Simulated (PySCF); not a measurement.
**Run report: ZrBr2, frequency calculation**

System: ZrBr2.
Method: RKS-based PBE, Zr def2-TZVP with ECP28, Br def2-TZVP; non-relativistic Hamiltonian with a scalar-relativistic core potential; density fitting (PySCF 2.14.0).

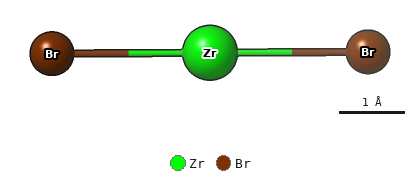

Figure 1. The input geometry (ball-and-stick view, seen on its broad side). Sticks mark near contacts. Bond lengths as drawn: Br–Zr 2.48 Å.

### Input
```python
from pyscf import gto, scf, dft
mol = gto.M(atom='''
Zr    -0.000000    -0.000000    -0.000000
Br     0.000000     0.000000     2.475893
Br    -0.000000    -0.000000    -2.475893''',
    basis={'Zr': 'def2-TZVP', 'Br': 'def2-TZVP'},
    ecp={'Zr': 'def2-TZVP'},
    charge=0, spin=0)
mf = dft.RKS(mol, xc='PBE')
mf.grids.atom_grid = (75, 302)
aux = {'Zr': 'def2-universal-JKFIT', 'Br': 'def2-universal-JKFIT'}
mf = mf.density_fit(auxbasis=aux)
mf.conv_tol = 1e-09
mf.diis_space = 10
mf.max_cycle = 60
mf.verbose = 4
mf.kernel()
```

The script is an equivalent of the set-up of the self-consistent field. The run itself was carried out by a driver, which started from the orbitals of the step before it where there was one and computed the further properties.

Launched with:
```bash
OMP_NUM_THREADS=4 python axn.py task.json out
```

### The program's output
```
init E= -5194.66035605299
  HOMO = -0.179205154850596  LUMO = -0.177028028083112  gap/eV = 0.05924
cycle= 1 E= -5194.66035605292  delta_E= 6.46e-11  |g|= 7.16e-06  |ddm|= 5.86e-05
  HOMO = -0.179205438732877  LUMO = -0.177028420406465  gap/eV = 0.05924
Extra cycle  E= -5194.6603560292  delta_E= 2.37e-08  |g|= 0.000121  |ddm|= 0.00115
SCF not converged.
init E= -5194.66035605299
  HOMO = -0.179205154850602  LUMO = -0.177028028083103  gap/eV = 0.05924
cycle= 1 E= -5194.66035605292  delta_E= 6.55e-11  |g|= 7.16e-06  |ddm|= 5.86e-05
  HOMO = -0.179205438732879  LUMO = -0.177028420406491  gap/eV = 0.05924
Extra cycle  E= -5194.6603560292  delta_E= 2.37e-08  |g|= 0.000121  |ddm|= 0.00115
SCF not converged.
init E= -5194.6603560292
  HOMO = -0.179204459381452  LUMO = -0.0770270970049032  gap/eV = 2.78039
cycle= 1 E= -5194.66035604594  delta_E= -1.67e-08  |g|= 6.45e-05  |ddm|= 0.00047
  HOMO = -0.179206582597189  LUMO = -0.0770300009108403  gap/eV = 2.78037
cycle= 2 E= -5194.66035604996  delta_E= -4.03e-09  |g|= 2.97e-05  |ddm|= 0.000226
  HOMO = -0.179202804025508  LUMO = -0.077024799437167  gap/eV = 2.78041
cycle= 3 E= -5194.66035605148  delta_E= -1.52e-09  |g|= 3.72e-05  |ddm|= 0.000163
  HOMO = -0.179205829601287  LUMO = -0.0770289576912149  gap/eV = 2.78037
cycle= 4 E= -5194.66035605247  delta_E= -9.85e-10  |g|= 1.37e-05  |ddm|= 0.000107
  HOMO = -0.179205106348263  LUMO = -0.0770279564380317  gap/eV = 2.78038
cycle= 5 E= -5194.66035605275  delta_E= -2.86e-10  |g|= 6.83e-06  |ddm|= 5.81e-05
  HOMO = -0.179205354704379  LUMO = -0.0770283009466355  gap/eV = 2.78038
cycle= 6 E= -5194.66035605275  delta_E=    0  |g|= 1.1e-05  |ddm|= 1.74e-05
  HOMO = -0.17920531850082  LUMO = -0.0770282516088973  gap/eV = 2.78038
cycle= 7 E= -5194.66035605278  delta_E= -2.55e-11  |g|= 1.05e-05  |ddm|= 7.52e-06
  HOMO = -0.179205288774781  LUMO = -0.077028211657283  gap/eV = 2.78038
cycle= 8 E= -5194.6603560528  delta_E= -1.91e-11  |g|= 9.88e-06  |ddm|= 6.48e-06
  HOMO = -0.17920502296503  LUMO = -0.177027844989557  gap/eV = 0.05924
Extra cycle  E= -5194.66035597694  delta_E= 7.59e-08  |g|= 0.000217  |ddm|= 0.00207
SCF not converged.
  HOMO = -0.179206462957031  LUMO = -0.177028791807072  gap/eV = 0.05926
macro= 0  E= -5194.66035605299  delta_E= -7.60519e-08  |g|= 0.000216515  1 KF 4 JK
macro= 1  E= -5194.660356053  delta_E= -6.36646e-12  |g|= 8.14429e-07  1 KF 2 JK
macro X = 2  E=-5194.660356053  |g|= 8.14429e-07  total 3 KF 9 JK
converged SCF energy = -5194.660356053
```

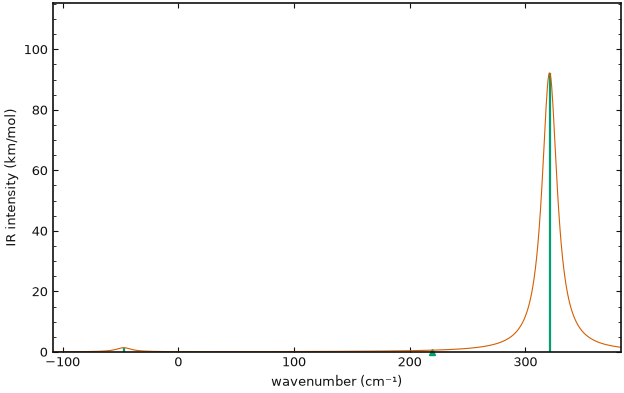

Figure 2. Harmonic infrared spectrum, unscaled: sticks (degenerate modes added up, dark ones marked on the axis) with a Lorentzian envelope of 16 cm⁻¹ full width, scaled to the tallest stick; imaginary modes are drawn at negative wavenumbers. 4 modes from 47i to 321 cm⁻¹, 2 imaginary beyond 8i (47i, 47i cm⁻¹): not a minimum. The strongest line is at 321 cm⁻¹ (92 km/mol). All modes, in cm⁻¹ (km/mol): 47i (0.7), 47i (0.7), 219 (0.0), 321 (92).

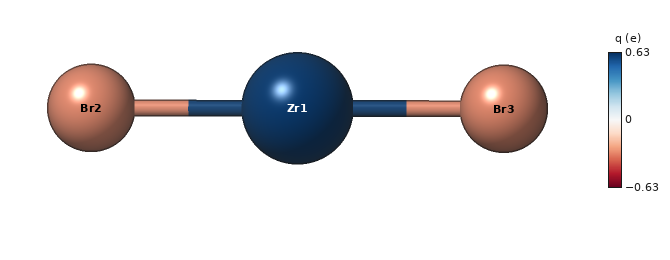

Figure 3. Mulliken charges, as the colour of each atom (ball-and-stick view, seen on its broad side; atoms are numbered from 1 in the order of the input). By element: Zr +0.60 and Br −0.30 e.

### Results in brief

- outcome: converged
- total energy: −5194.660356 hartree
- HOMO: −4.88 eV
- LUMO: −4.82 eV
- zero-point energy: 0.001231 hartree
- dipole moment: 0.00 D
- wavenumbers, lowest and highest: 47i and 321 cm⁻¹
- hardware: 4 threads of Arm Neoverse V1, 24 GiB of memory available, shared host
- wall time: 40 s (CPU time 2.1 min)
- peak memory: 1.1 GiB
